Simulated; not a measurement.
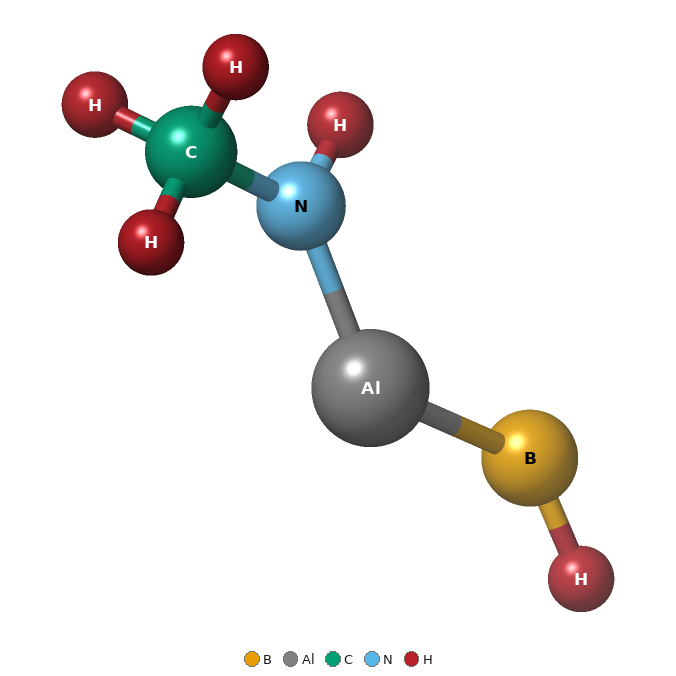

The computed structure is the end point of a PBE0-D4/def2-TZVP optimisation. No frequency run is at hand to confirm it as a minimum. Level of theory: RKS PBE0-D4/def2-TZVP.

What does the calculation give?

The species is CH5AlBN.
- dipole moment: 1.69 D
- dispersion correction: −13.4 kJ/mol

The PBE0-D4/def2-TZVP run behind this (9 atoms in its input) took 27 s of wall time on 2 threads of Arm Neoverse V2. The host was shared, and the program was a development build.
